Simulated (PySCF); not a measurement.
**AsH$_{2}$, doublet, SMILES `[AsH2]`: what the electrons do**

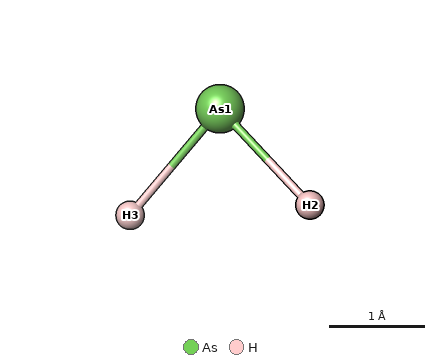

The molecule, with its atoms numbered as below. No frequency check shows the geometry to be a minimum.

Coordinates in Å:

```
As1     -0.0000   -0.0614    0.0000
H2      -1.0523    1.0133    0.0000
H3       1.0526    1.0131    0.0000
```

## 1. Bonding charge

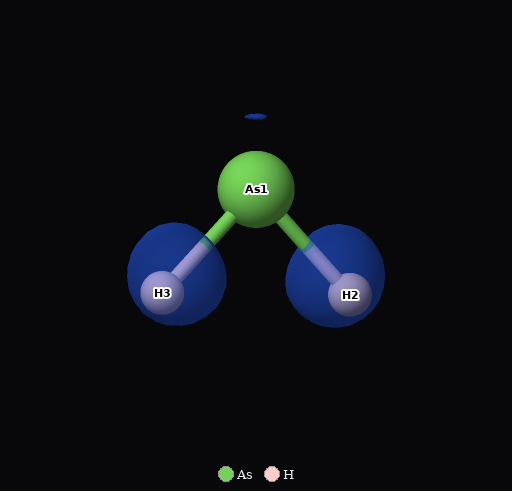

Deformation density (molecule less spherical, spin-averaged free atoms at the same positions), surfaces at ±0.12 e/Å³; blue: gain, red: loss.

PySCF calculation, B3LYP/def2-SVPD, gas phase; geometry: GFN2-xTB. The stability of the open-shell solution wasn't checked. GFN2-xTB doesn't know the spin state, so this open-shell geometry is rough.

**How much density has each bond gained at its critical point, relative to the free atoms?**

As1–H2 and As1–H3: +0.24 e/Å³ at the bond critical point (bond length 1.50 Å). In all, 0.6 electrons gather in the regions of gain relative to the promolecule.

**Where do the Hirshfeld charges lie?**

The highest Hirshfeld charge is on As1 (+0.10 e), the lowest on H2 and H3 (−0.05 e).

| atom | charge (e) |
| --- | --- |
| As1 | +0.10 |
| H2 | −0.05 |
| H3 | −0.05 |

## 2. Bond critical points

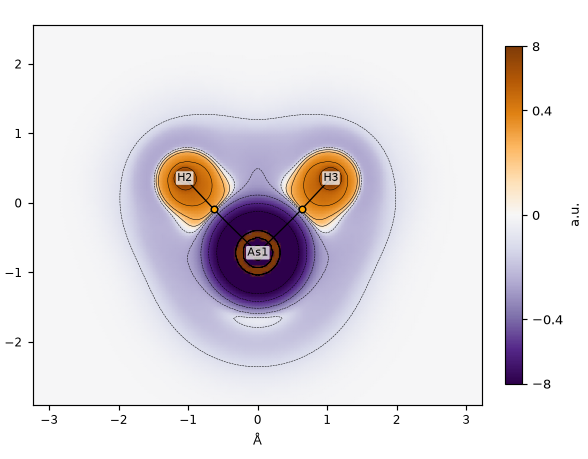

Negative Laplacian of the density (−∇²ρ) in the molecular plane (orange positive, purple negative, colour scale in a.u., logarithmic beyond ±0.04), with bond paths and bond critical points (dots).

**Sort the bonds in the plane by the sign of ∇²ρ at their critical points.**

Concentrated (∇²ρ < 0): As1–H2 and As1–H3 (−0.08 a.u.). At none is it depleted.

**Where along As1–H2 does the critical point lie?**

0.90 Å from As1 and 0.61 Å from H2.

## 3. Local ionisation energy

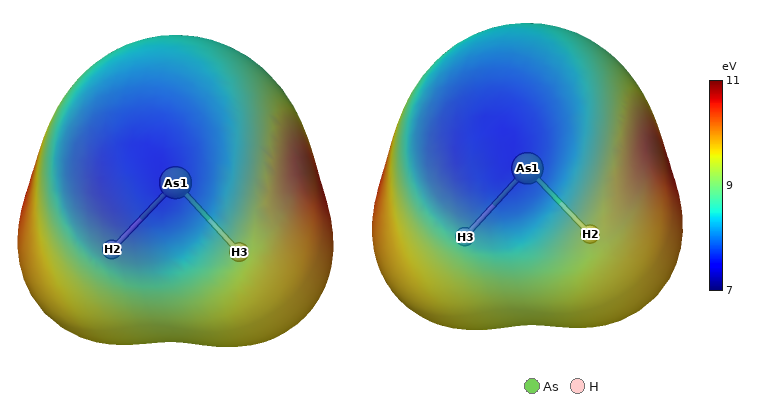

Average local ionisation energy on the surface of electron density 0.001 a.u. (back view left, front view right).

**Where are the most loosely bound electrons on this surface?**

The lowest value is 7.4 eV, 2.3 Å from As1, and at like points elsewhere. For comparison, the highest occupied orbital lies at −6.5 eV.

**What volume does the surface enclose, and what is the dipole moment?**

About 59 Å³; the dipole moment is 0.2 D.

## 4. Spin density

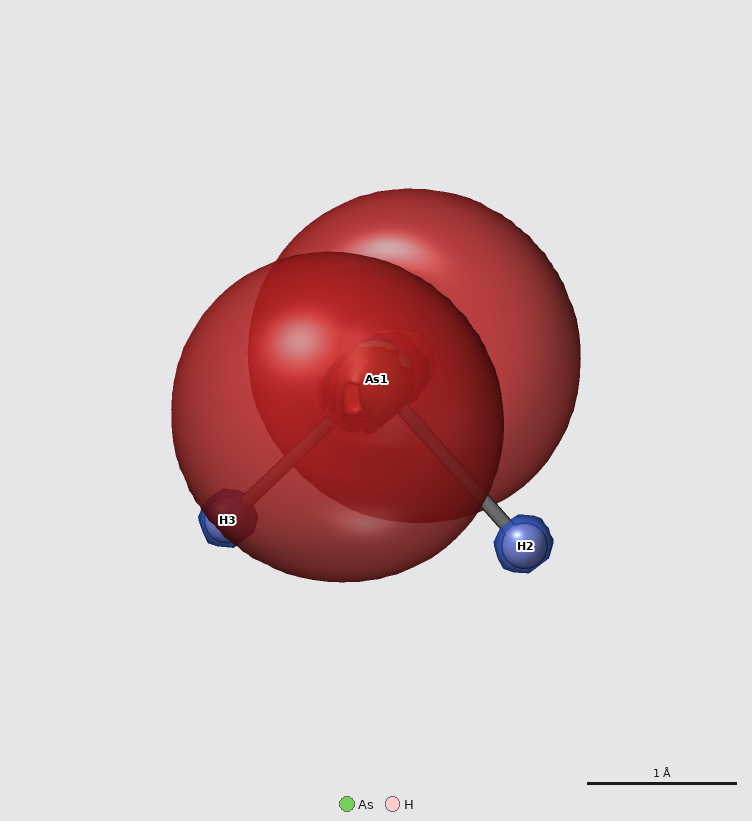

Spin density ρα − ρβ at ±0.03 e/Å³ (red: excess α, blue: excess β).

**Give the atomic spin populations that go with this picture.**

Hirshfeld spin populations: As1 +0.94. ⟨S²⟩ = 0.75, as for a pure state.

## 5. In an electric field

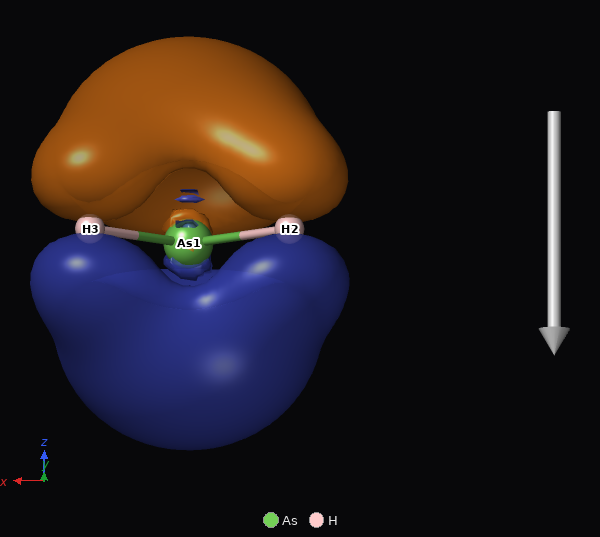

Change of the electron density in a uniform field of 0.26 V/Å along −z (arrow), surfaces at ±0.001 e/Å³ (orange: gain, blue: loss).

Method: B3LYP/def2-SVPD; geometry: GFN2-xTB; program: PySCF. The stability of the open-shell solution wasn't checked. GFN2-xTB doesn't know the spin state, so this open-shell geometry is rough.

**What dipole is induced, and what polarisability does it imply?**

The induced dipole is 0.37 D (along the field); α along this axis, from the fields in both directions, is 29 bohr³ (4.4 Å³).

**Which atoms gain and lose the most charge?**

Hardly any: no atom's Hirshfeld charge changes by as much as 0.002 e. The density shifts from one side of each atom to the other; 0.034 electrons are displaced in all.

Of two timed runs behind this (inputs of 3 atoms), the shorter needed 4.4 s of wall time and the longer 8.1 s, on one thread of Intel Xeon Platinum 8259CL (Skylake/Cascade Lake). The hosts were shared, so the times are rough.
